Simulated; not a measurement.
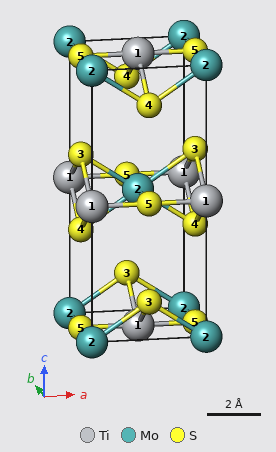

Starting structure of solid TiMoS3 (a generated structure, set up in Immm) (coarse preliminary run). Style: ball-and-stick. Shown: the conventional cell (2 times the calculation's cell), slightly off an axis. Lengths and directions refer to the drawn axes.

The calculation used an electronic-structure code, DFT PBE, scalar-relativistic, plane waves, PAW.

Input file:
```yaml
crystal:
  lattice:
    - [-2.2319031133, 2.2451660639, 5.3800619075]
    - [2.2319031133, -2.2451660639, 5.3800619075]
    - [2.2319031133, 2.2451660639, -5.3800619075]
  atoms:
    - { symbol: Ti, position: [0.5, 0.5, 0.0], spin: -0.41 }
    - { symbol: Mo, position: [0.0, 0.0, 0.0], spin: -0.96 }
    - { symbol: S, position: [0.1381817936, 0.6381817936, 0.5] }
    - { symbol: S, position: [0.8618182064, 0.3618182064, 0.5] }
    - { symbol: S, position: [0.5, 0.0, 0.5] }
basis:
  ecutwfc: 420
kpoints:
  mp_grid: { grid: [6, 6, 6] }
hamiltonian:
  xc: pbe
scf:
  occupations: { method: gaussian, width: 0.1 }
  lower_state_search: "off"
output:
  forces: true
  stress: true
  eigenvalues: true
  populations: true
magnetization:
  spin_polarized: true
relax:
  adjacent_minimum: "off"
  f_tol: 0.04
  max_steps: 70
  cell: { stress_tol: 0.4 }
```

Command:
```bash
dft run input.yaml --threads 1 --pin off --max-ram 2560MiB --backend cpu --events-out ev --progress --plain --runs-dir out
```

Question: What does the optimiser find from here?

Answer: After 2 accepted moves (3 points after the start) the energy has fallen by 0.4 meV per atom. The largest force component goes from 0.04 to 0.0093 eV/Å. The pressure goes from −0.26 to 0.04 GPa. At 1 point the geometry stayed and the basis and grid were re-selected for the new cell (energy shift of less than 0.05 meV per atom at most each time). The atoms keep their places relative to the cell (all moves are under 0.005 Å). The volume changes by +0.2 %, with a 4.464 → 4.461 Å (−0.1 %), b 4.490 → 4.474 Å (−0.4 %), c 10.760 → 10.831 Å (+0.7 %). Near-neighbour distances that change, for instance: Mo2–S5 2.245 → 2.237 Å. The space group stays Immm (No. 71). Cost: 45 s on 1 thread of Intel(R) Xeon(R) 6975P-C (Granite Rapids) (shared host), peak memory 0.65 GiB.

The structure at the end:

```xyz
5
Lattice="-2.2307 2.2368 5.4157 2.2307 -2.2368 5.4157 2.2307 2.2368 -5.4157" Properties=species:S:1:pos:R:3 pbc="T T T"
Ti    2.2307    2.2368    0.0000
Mo    0.0000    0.0000    0.0000
S     2.2307    0.0000    1.4941
S     0.0000    2.2368    3.9215
S     0.0000    2.2368    0.0000
```
